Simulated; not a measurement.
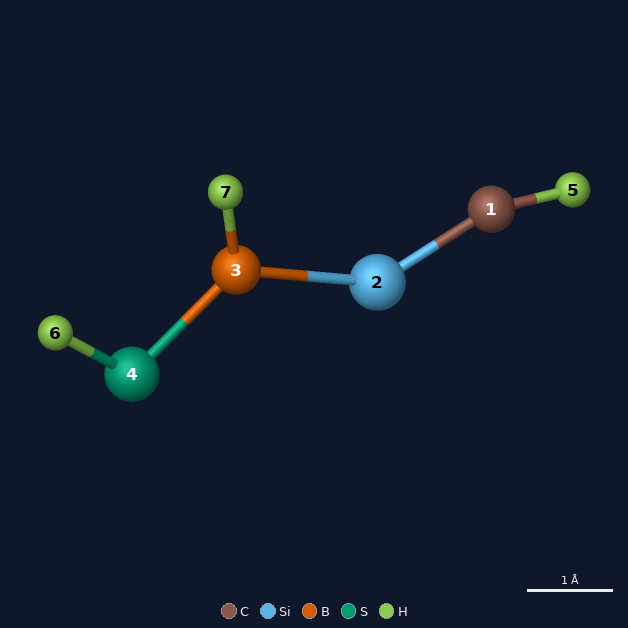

The atoms are numbered. The geometry was computed by an optimisation with PBE0-D4/def2-TZVP. No frequency run is at hand to confirm it as a minimum.

Which atoms are bonded, and how long are the bonds?

| bond | length (Å) |
| --- | --- |
| C1–Si2 | 1.624 |
| C1–H5 | 1.077 |
| Si2–B3 | 1.978 |
| B3–S4 | 1.762 |
| B3–H7 | 1.188 |
| S4–H6 | 1.345 |

Run time: the PBE0-D4/def2-TZVP run behind this (7 atoms in its input) took 24 s (wall time) on 2 threads of Arm Neoverse V2. The host was shared, and the program was a development build.
